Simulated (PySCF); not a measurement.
# C₃H₄F₂O: NMR shifts, electronic excitations and K edges in gas and solvents

Aim: compute the NMR shifts, electronic excitations and K edges of C₃H₄F₂O (`C=COC(F)F`), and see what a dielectric continuum does where one was used.

The runs use PySCF 2.14.0, with density-fitted response routines of our own; the level of theory stands in each step. All values are computed, except where a source is named. Atoms are numbered from 0 throughout.

## 1. The molecule as given

10 atoms, charge 0, multiplicity 1; geometry from: GFN2-xTB. The atoms were then displaced at random by about 0.01 Å, so the start is not that level's minimum.

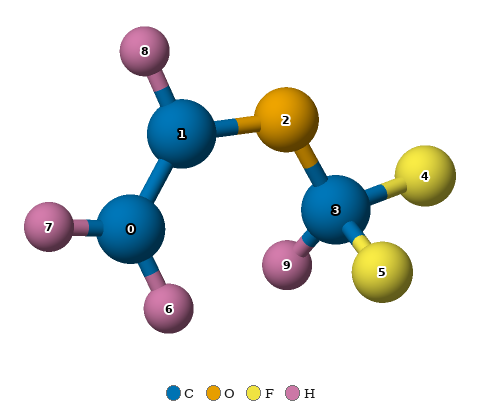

As it starts; carbon blue, oxygen amber, fluorine yellow, hydrogen pink, atoms numbered; sticks join atoms by distance.

## 2. Relaxing the molecule at PBE0-D3(BJ)/def2-SVP

The job: settings as JSON, then the geometry in Å.

```
{"job": {"xc": "PBE0", "basis": "def2-SVP", "d3": "d3bj", "grid": 1, "shake": 0.01, "kind": "geom"}, "charge": 0, "multiplicity": 1}
C      1.195800     0.372120    -0.838280
C      0.667530     0.835640     0.291880
O     -0.494760     0.415890     0.917780
C     -1.059740    -0.684400     0.452460
F     -2.010070    -1.069060     1.348140
F     -1.777770    -0.439670    -0.695700
H      0.723410    -0.367450    -1.443490
H      2.102920     0.826340    -1.223830
H      1.121100     1.633020     0.898770
H     -0.417990    -1.543350     0.271210
```

Run with:

```
$ OMP_NUM_THREADS=1 python probes_run.py task.json out
```

The driver reads the jobs from task.json and runs them one after another.

The program printed:

```text
step   0  E = -390.90487265  max force = 0.063287
step   1  E = -390.90886811  max force = 0.020696
step   2  E = -390.90850185  max force = 0.010831
step   3  E = -390.90968602  max force = 0.003838
step   4  E = -390.90979283  max force = 0.003527
step   5  E = -390.90990593  max force = 0.001013
step   6  E = -390.90992493  max force = 0.000536
step   7  E = -390.90993259  max force = 0.000558
step   8  E = -390.90993532  max force = 0.000323
optimisation converged
```

Run time: 30 s. Hardware: 1 thread of Arm Neoverse V1, shared host; peak memory 0.43 GiB.

Relaxation path: (the energy doesn't fall at every step)

```tsv
step	energy from step 0 (eV)	largest force component (eV/Å)
0	0.0000	3.2543
1	-0.1087	1.0642
2	-0.0988	0.5570
3	-0.1310	0.1974
4	-0.1339	0.1814
5	-0.1370	0.0521
6	-0.1375	0.0276
7	-0.1377	0.0287
8	-0.1378	0.0166
```

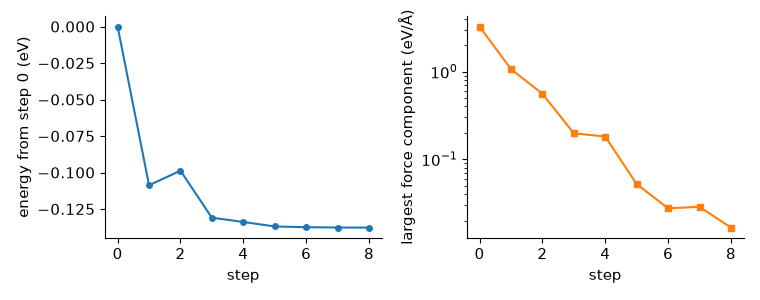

Energy and largest force along the relaxation.

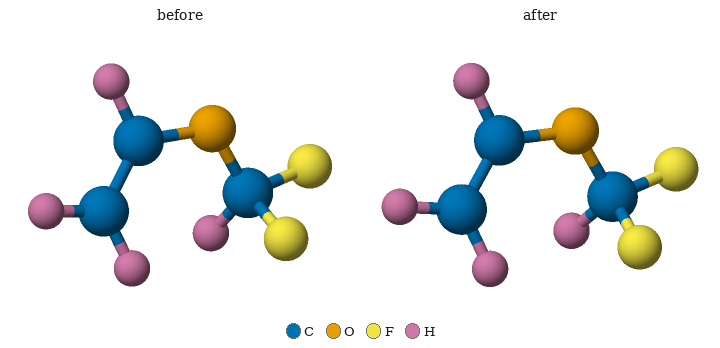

The geometry before (left) and after (right).

Distances of close pairs at the start and the end, largest changes first:

```tsv
bond	before (Å)	after (Å)	change (Å)
O2–C3	1.322	1.363	+0.041
C3–F4	1.361	1.329	-0.032
C3–F5	1.376	1.346	-0.030
C0–H6	1.066	1.091	+0.025
C1–O2	1.385	1.360	-0.025
C3–H9	1.087	1.106	+0.019
C1–H8	1.100	1.092	-0.008
C0–H7	1.085	1.090	+0.005
```

The end geometry stands in the next job.

```tsv
at the end point	value
point group (found at 0.08 Å tolerance)	C1
rotational constants (GHz, main isotopes)	7.678, 2.616, 2.116
dipole moment (D)	2.15
```

## 3. Nuclear shieldings: PBE0/pcSseg-1 in acetone

The job: settings as JSON, then the geometry in Å.

```
{"job": {"kind": "nmr", "xc": "PBE0", "basis": "pcSseg-1", "solvent": "acetone", "pop": true}, "charge": 0, "multiplicity": 1}
C      1.232083     0.363273    -0.776927
C      0.656373     0.821855     0.334650
O     -0.550670     0.462816     0.849501
C     -1.142962    -0.673173     0.385225
F     -2.128350    -0.969786     1.226250
F     -1.680842    -0.470942    -0.831555
H      0.750984    -0.342136    -1.456180
H      2.222323     0.734760    -1.042118
H      1.124796     1.572450     0.975405
H     -0.427560    -1.514105     0.317118
```

Method: GIAO PBE0/pcSseg-1 NMR shielding, non-relativistic, IEF-PCM acetone.

The program printed:

```text
coarse grid: 9000 points
cycle   1  E = -391.0005486155  dE =  9.478e-01  |g| = 8.137e-01  |ddm| = 2.679e+00
cycle   2  E = -390.9234299698  dE =  7.712e-02  |g| = 1.091e+00  |ddm| = 8.823e-01
cycle   3  E = -391.1132021851  dE = -1.898e-01  |g| = 4.700e-02  |ddm| = 5.083e-01
cycle   4  E = -391.1135059701  dE = -3.038e-04  |g| = 2.495e-02  |ddm| = 4.274e-02
cycle   5  E = -391.1136261221  dE = -1.202e-04  |g| = 5.305e-03  |ddm| = 1.757e-02
cycle   6  E = -391.1136295412  dE = -3.419e-06  |g| = 2.581e-03  |ddm| = 3.855e-03
final grid: 89528 points
cycle   7  E = -391.1715818282  dE = -3.406e-05  |g| = 7.231e-03  |ddm| = 1.855e-02
cycle   8  E = -391.1715763009  dE =  5.527e-06  |g| = 9.484e-03  |ddm| = 8.195e-03
cycle   9  E = -391.1715913863  dE = -1.509e-05  |g| = 6.684e-04  |ddm| = 4.541e-03
cycle  10  E = -391.1715914668  dE = -8.052e-08  |g| = 2.459e-04  |ddm| = 6.063e-04
cycle  11  E = -391.1715914763  dE = -9.505e-09  |g| = 1.093e-04  |ddm| = 2.004e-04
cycle  12  E = -391.1715914785  dE = -2.213e-09  |g| = 1.374e-05  |ddm| = 6.884e-05
cycle  13  E = -391.1715914786  dE = -3.558e-11  |g| = 4.266e-06  |ddm| = 1.107e-05
converged SCF energy = -391.1715914786

GIAO shielding tensors (ppm)
atom      isotropic    diamagn.    paramagn.     s11        s22        s33       span
  0 C       86.494     258.258    -171.764    -11.972    102.342    169.113    181.085
  1 C       30.771     251.129    -220.358    -81.127     67.201    106.241    187.368
  2 O      151.647     398.939    -247.292    110.820    119.220    224.901    114.081
  3 C       65.092     241.209    -176.116     49.269     70.919     75.089     25.820
  4 F      287.621     469.509    -181.888    194.707    316.727    351.430    156.724
  5 F      275.650     474.710    -199.061    206.441    274.799    345.708    139.267
  6 H       26.480      31.497      -5.017     23.761     24.799     30.881      7.120
  7 H       26.470      28.930      -2.459     24.911     25.407     29.092      4.180
  8 H       24.548      28.839      -4.291     21.227     25.670     26.747      5.520
  9 H       24.952      28.598      -3.645     22.198     24.375     28.284      6.087
```

It took 8.4 s on 1 thread of Arm Neoverse V1, shared host; peak memory 0.62 GiB.

The references, computed at this level on geometries of the same kind, shield at (ppm): 1H TMS 31.24, 13C TMS 185.4, 19F CFCl3 180.4, 17O H2O 342.8. Their shielding less the atom's gives the shift. The references are single molecules in the same continuum, so shifts against H2O, NH3, PH3, H3PO4 or CFCl3 are not on the usual liquid scales and can be off by tens of ppm. Atoms listed in one row are averaged.

```tsv
atoms	environment	σ (ppm)	δ (ppm)
C1	alkene carbon bearing oxygen	30.8	154.7
C3	sp3 CH bonded to 2 F and O	65.1	120.3
C0	β carbon of an enol-ether or enamine type C=C	86.5	98.9
H8	hydrogen on an alkene carbon bearing oxygen	24.55	6.69
H9	hydrogen on an sp3 CH bonded to 2 F and O	24.95	6.29
H7	hydrogen on a β carbon of an enol-ether or enamine type C=C	26.47	4.77
H6	hydrogen on a β carbon of an enol-ether or enamine type C=C	26.48	4.76
O2	ether oxygen	151.6	191.1
F4, F5	fluorine of a CF2 group	281.6	-101.2
```

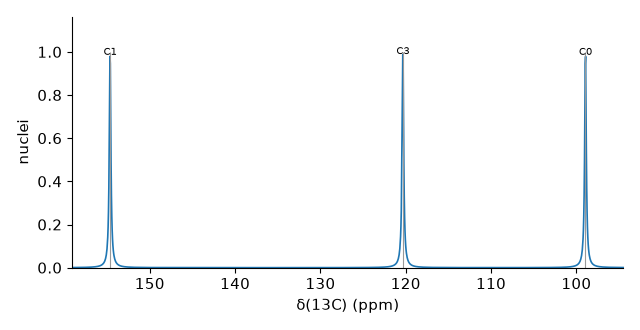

13C lines at the computed shifts, without couplings. Lines are broadened to a width of 0.22 ppm (Lorentzian).

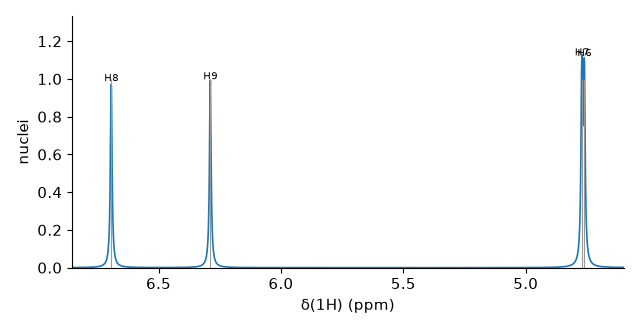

1H lines at the computed shifts, without couplings. Lines are broadened to a width of 0.01 ppm (Lorentzian).

The run also stored atomic charges by several schemes (e):

```tsv
atoms	Mulliken	IAO	Hirshfeld	ESP fit
C0	-0.31	-0.40	-0.14	-0.57
C1	0.08	0.05	0.03	0.07
O2	-0.45	-0.34	-0.13	-0.29
C3	0.68	0.61	0.21	0.53
F4, F5	-0.29	-0.30	-0.11	-0.22
```

Mulliken charges:

```tsv
atom	value (e)
C0	-0.31
C1	0.08
O2	-0.45
C3	0.68
F4	-0.28
F5	-0.30
H6	0.16
H7	0.16
H8	0.15
H9	0.12
```

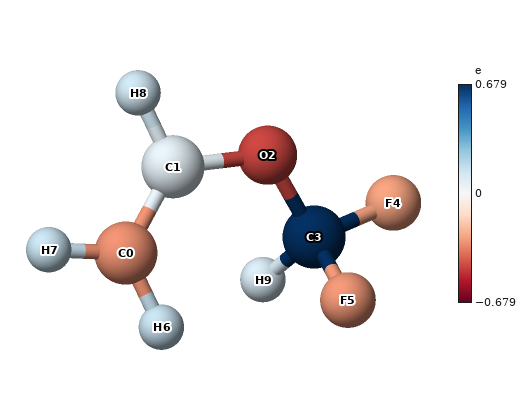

Mulliken charges, as colours on the atoms.

Mayer bond orders: C0–C1 1.92, C1–O2 0.98, O2–C3 0.99, C3–F4 1.02, C3–F5 0.97.

## 4. Nuclear shieldings: PBE0/pcSseg-1 in dichloromethane

The job, as its differences from that of step 3:

```diff
@@ -1,2 +1,2 @@
-{"job": {"kind": "nmr", "xc": "PBE0", "basis": "pcSseg-1", "solvent": "acetone", "pop": true}, "charge": 0, "multiplicity": 1}
+{"job": {"kind": "nmr", "xc": "PBE0", "basis": "pcSseg-1", "solvent": "dichloromethane", "pop": false}, "charge": 0, "multiplicity": 1}
 C      1.232083     0.363273    -0.776927
```

Method: GIAO PBE0/pcSseg-1 NMR shielding, non-relativistic, IEF-PCM dichloromethane.

The program printed:

```text
coarse grid: 9000 points
cycle   1  E = -390.9995785175  dE =  9.487e-01  |g| = 8.148e-01  |ddm| = 2.679e+00
cycle   2  E = -390.9215396705  dE =  7.804e-02  |g| = 1.095e+00  |ddm| = 8.863e-01
cycle   3  E = -391.1125367811  dE = -1.910e-01  |g| = 4.733e-02  |ddm| = 5.110e-01
cycle   4  E = -391.1128438748  dE = -3.071e-04  |g| = 2.530e-02  |ddm| = 4.331e-02
cycle   5  E = -391.1129669009  dE = -1.230e-04  |g| = 5.548e-03  |ddm| = 1.789e-02
cycle   6  E = -391.1129706113  dE = -3.710e-06  |g| = 2.712e-03  |ddm| = 4.101e-03
final grid: 89528 points
cycle   7  E = -391.1709279160  dE = -3.414e-05  |g| = 7.160e-03  |ddm| = 1.856e-02
cycle   8  E = -391.1709225802  dE =  5.336e-06  |g| = 9.360e-03  |ddm| = 8.115e-03
cycle   9  E = -391.1709373433  dE = -1.476e-05  |g| = 6.288e-04  |ddm| = 4.460e-03
cycle  10  E = -391.1709374145  dE = -7.122e-08  |g| = 2.184e-04  |ddm| = 5.679e-04
cycle  11  E = -391.1709374216  dE = -7.072e-09  |g| = 1.068e-04  |ddm| = 1.849e-04
cycle  12  E = -391.1709374237  dE = -2.079e-09  |g| = 1.483e-05  |ddm| = 6.801e-05
cycle  13  E = -391.1709374237  dE = -4.422e-11  |g| = 4.523e-06  |ddm| = 1.186e-05
converged SCF energy = -391.1709374237

GIAO shielding tensors (ppm)
atom      isotropic    diamagn.    paramagn.     s11        s22        s33       span
  0 C       86.595     258.237    -171.642    -11.754    102.527    169.013    180.767
  1 C       30.776     251.089    -220.313    -81.091     67.159    106.259    187.350
  2 O      151.111     398.848    -247.736    110.248    118.380    224.706    114.459
  3 C       65.134     241.191    -176.057     49.122     71.006     75.274     26.151
  4 F      287.007     469.454    -182.447    194.180    315.852    350.989    156.809
  5 F      275.041     474.663    -199.622    205.980    273.811    345.331    139.351
  6 H       26.502      31.518      -5.017     23.776     24.824     30.906      7.130
  7 H       26.499      28.951      -2.452     24.940     25.434     29.122      4.183
  8 H       24.568      28.865      -4.297     21.254     25.680     26.769      5.514
  9 H       24.991      28.661      -3.670     22.243     24.418     28.313      6.070
```

Wall time 7.3 s (1 thread of Arm Neoverse V1, shared host); peak memory 0.63 GiB.

In short: δ C1 154.5, C3 120.2, C0 98.7, O2 190.9, H8 6.68, H9 6.25 ppm.

## 5. Excited states and response: CAM-B3LYP/def2-SVPD

The job, as its differences from that of step 4:

```diff
@@ -1,2 +1,2 @@
-{"job": {"kind": "nmr", "xc": "PBE0", "basis": "pcSseg-1", "solvent": "dichloromethane", "pop": false}, "charge": 0, "multiplicity": 1}
+{"job": {"kind": "uv", "xc": "CAM-B3LYP", "basis": "def2-SVPD", "dynamic": true, "nstates": 6, "ntriplets": 0}, "charge": 0, "multiplicity": 1}
 C      1.232083     0.363273    -0.776927
```

Level: TDDFT CAM-B3LYP/def2-SVPD, vertical, gas phase, core orbitals frozen in the response.

The program printed:

```text
coarse grid: 9000 points
cycle   1  E = -391.0079113137  dE =  1.008e+00  |g| = 8.509e-01  |ddm| = 4.190e+00
cycle   2  E = -390.9799425804  dE =  2.797e-02  |g| = 1.001e+00  |ddm| = 1.589e+00
cycle   3  E = -391.1424777309  dE = -1.625e-01  |g| = 5.510e-02  |ddm| = 8.455e-01
cycle   4  E = -391.1429216332  dE = -4.439e-04  |g| = 2.550e-02  |ddm| = 7.188e-02
cycle   5  E = -391.1430528979  dE = -1.313e-04  |g| = 6.405e-03  |ddm| = 3.112e-02
cycle   6  E = -391.1430615815  dE = -8.684e-06  |g| = 2.215e-03  |ddm| = 9.263e-03
final grid: 89528 points
cycle   7  E = -391.2072398245  dE = -2.575e-05  |g| = 4.356e-03  |ddm| = 5.210e-02
cycle   8  E = -391.2072383493  dE =  1.475e-06  |g| = 5.205e-03  |ddm| = 9.792e-03
cycle   9  E = -391.2072436620  dE = -5.313e-06  |g| = 3.844e-04  |ddm| = 4.794e-03
cycle  10  E = -391.2072436878  dE = -2.582e-08  |g| = 1.935e-04  |ddm| = 5.730e-04
cycle  11  E = -391.2072436945  dE = -6.690e-09  |g| = 6.328e-05  |ddm| = 2.022e-04
cycle  12  E = -391.2072436952  dE = -7.169e-10  |g| = 5.909e-06  |ddm| = 6.290e-05
converged SCF energy = -391.2072436952

Static polarisability (au): isotropic 44.131, principal 34.889 43.659 53.844

Singlet excitations
state   eV       nm        f      main configurations
  1   7.1917    172.4   0.17124   H->L 0.73, H->L+1 0.17
  2   7.3030    169.8   0.15087   H->L+1 0.61, H->L 0.22, H->L+2 0.13
  3   7.7401    160.2   0.03340   H->L+2 0.74, H->L+1 0.15
  4   8.2329    150.6   0.00244   H->L+3 0.77
  5   8.9269    138.9   0.00333   H->L+4 0.49, H-1->L 0.26, H->L+6 0.10
  6   8.9499    138.5   0.02080   H->L+5 0.49, H->L+4 0.23
```

Run time: 19 s. Hardware: 1 thread of Arm Neoverse V1, shared host; peak memory 0.74 GiB.

The orbitals next to the gap, with their largest atomic shares:

```tsv
orbital	eV	atoms
HOMO−3	-12.84	C0 33 %, O2 16 %, H7 16 %
HOMO−2	-12.59	O2 32 %, F5 17 %, C1 13 %
HOMO−1	-12.01	O2 32 %, F5 15 %, C3 11 %
HOMO	-9.03	C0 38 %, C1 28 %, O2 21 %
LUMO	1.10	C1 32 %, C0 32 %, O2 9 %
LUMO+1	1.39	C0 24 %, C1 18 %, C3 14 %
LUMO+2	1.80	H8 22 %, O2 19 %, C1 16 %
```

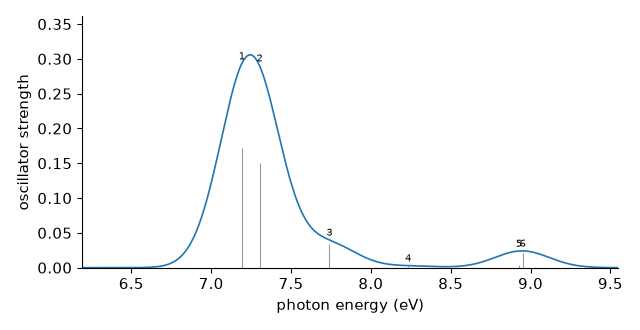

Absorption spectrum from the 6 singlet states computed; above the last one it falls off for lack of states. Lines are broadened to a width of 0.40 eV (Gaussian).

Further results of this job:

```tsv
property	computed
dipole moment (D)	2.38
polarisability (Å³)	6.54
HOMO–LUMO gap (eV)	10.14
−ε(HOMO) (eV)	9.03
C6 with itself (au)	921
```

## 6. Ultraviolet spectrum: CAM-B3LYP/def2-SVPD in acetone

The job, as its differences from that of step 5:

```diff
@@ -1,2 +1,2 @@
-{"job": {"kind": "uv", "xc": "CAM-B3LYP", "basis": "def2-SVPD", "dynamic": true, "nstates": 6, "ntriplets": 0}, "charge": 0, "multiplicity": 1}
+{"job": {"kind": "uv", "xc": "CAM-B3LYP", "basis": "def2-SVPD", "solvent": "acetone", "nstates": 6, "ntriplets": 0}, "charge": 0, "multiplicity": 1}
 C      1.232083     0.363273    -0.776927
```

Level: TDDFT CAM-B3LYP/def2-SVPD, vertical, IEF-PCM acetone (non-equilibrium linear response), core orbitals frozen in the response.

The program printed:

```text
coarse grid: 9000 points
cycle   1  E = -391.0178410331  dE =  9.988e-01  |g| = 8.394e-01  |ddm| = 4.189e+00
cycle   2  E = -390.9970315267  dE =  2.081e-02  |g| = 9.675e-01  |ddm| = 1.565e+00
cycle   3  E = -391.1488079910  dE = -1.518e-01  |g| = 5.402e-02  |ddm| = 8.399e-01
cycle   4  E = -391.1492560284  dE = -4.480e-04  |g| = 2.430e-02  |ddm| = 7.107e-02
cycle   5  E = -391.1493779871  dE = -1.220e-04  |g| = 5.855e-03  |ddm| = 2.956e-02
cycle   6  E = -391.1493855529  dE = -7.566e-06  |g| = 1.956e-03  |ddm| = 8.638e-03
final grid: 89528 points
cycle   7  E = -391.2135252787  dE = -2.619e-05  |g| = 4.224e-03  |ddm| = 5.188e-02
cycle   8  E = -391.2135244711  dE =  8.076e-07  |g| = 4.828e-03  |ddm| = 9.414e-03
cycle   9  E = -391.2135288413  dE = -4.370e-06  |g| = 3.140e-04  |ddm| = 4.211e-03
cycle  10  E = -391.2135288586  dE = -1.733e-08  |g| = 1.501e-04  |ddm| = 4.892e-04
cycle  11  E = -391.2135288628  dE = -4.244e-09  |g| = 5.558e-05  |ddm| = 1.831e-04
cycle  12  E = -391.2135288634  dE = -5.386e-10  |g| = 6.205e-06  |ddm| = 5.198e-05
converged SCF energy = -391.2135288634

Static polarisability (au): isotropic 55.822, principal 44.831 54.932 67.703

Singlet excitations
state   eV       nm        f      main configurations
  1   7.1043    174.5   0.29261   H->L 0.94
  2   7.3300    169.1   0.09616   H->L+1 0.77, H->L+2 0.15
  3   7.8804    157.3   0.03818   H->L+2 0.65, H->L+3 0.23
  4   8.2513    150.3   0.00218   H->L+3 0.59, H->L+2 0.11, H->L+1 0.10
  5   8.6994    142.5   0.01871   H->L+4 0.89
  6   8.9655    138.3   0.00918   H-1->L 0.69, H-1->L+1 0.12
```

It took 15 s on 1 thread of Arm Neoverse V1, shared host; peak memory 0.8 GiB.

This run: HOMO -8.83 eV, LUMO 1.31 eV; lowest singlet 7.10 eV.

## 7. Excited states and response: CAM-B3LYP/def2-SVPD in dichloromethane

The job, as its differences from that of step 6:

```diff
@@ -1,2 +1,2 @@
-{"job": {"kind": "uv", "xc": "CAM-B3LYP", "basis": "def2-SVPD", "solvent": "acetone", "nstates": 6, "ntriplets": 0}, "charge": 0, "multiplicity": 1}
+{"job": {"kind": "uv", "xc": "CAM-B3LYP", "basis": "def2-SVPD", "solvent": "dichloromethane", "nstates": 6, "ntriplets": 0}, "charge": 0, "multiplicity": 1}
 C      1.232083     0.363273    -0.776927
```

Method: TDDFT CAM-B3LYP/def2-SVPD, vertical, IEF-PCM dichloromethane (non-equilibrium linear response), core orbitals frozen in the response.

The program printed:

```text
coarse grid: 9000 points
cycle   1  E = -391.0168608838  dE =  9.997e-01  |g| = 8.404e-01  |ddm| = 4.189e+00
cycle   2  E = -390.9953786931  dE =  2.148e-02  |g| = 9.706e-01  |ddm| = 1.565e+00
cycle   3  E = -391.1481254230  dE = -1.527e-01  |g| = 5.400e-02  |ddm| = 8.397e-01
cycle   4  E = -391.1485707861  dE = -4.454e-04  |g| = 2.439e-02  |ddm| = 7.093e-02
cycle   5  E = -391.1486932248  dE = -1.224e-04  |g| = 5.878e-03  |ddm| = 2.960e-02
cycle   6  E = -391.1487008081  dE = -7.583e-06  |g| = 1.974e-03  |ddm| = 8.667e-03
final grid: 89528 points
cycle   7  E = -391.2128449047  dE = -2.616e-05  |g| = 4.229e-03  |ddm| = 5.191e-02
cycle   8  E = -391.2128440561  dE =  8.486e-07  |g| = 4.850e-03  |ddm| = 9.422e-03
cycle   9  E = -391.2128484800  dE = -4.424e-06  |g| = 3.169e-04  |ddm| = 4.242e-03
cycle  10  E = -391.2128484976  dE = -1.757e-08  |g| = 1.531e-04  |ddm| = 4.920e-04
cycle  11  E = -391.2128485020  dE = -4.380e-09  |g| = 5.646e-05  |ddm| = 1.835e-04
cycle  12  E = -391.2128485026  dE = -5.554e-10  |g| = 6.098e-06  |ddm| = 5.277e-05
converged SCF energy = -391.2128485026

Static polarisability (au): isotropic 54.427, principal 43.472 53.691 66.119

Singlet excitations
state   eV       nm        f      main configurations
  1   7.0864    175.0   0.30558   H->L 0.94
  2   7.3178    169.4   0.09416   H->L+1 0.77, H->L+2 0.15
  3   7.8601    157.7   0.03726   H->L+2 0.69, H->L+3 0.19
  4   8.2494    150.3   0.00179   H->L+3 0.62, H->L+6 0.09, H->L+1 0.09
  5   8.7188    142.2   0.01900   H->L+4 0.88
  6   8.9635    138.3   0.00978   H-1->L 0.69, H-1->L+1 0.10
```

It took 15 s on 1 thread of Arm Neoverse V1, shared host; peak memory 0.79 GiB.

Key values: HOMO -8.85 eV, LUMO 1.30 eV; lowest singlet 7.09 eV.

(Part 1 of 2 ends here.)
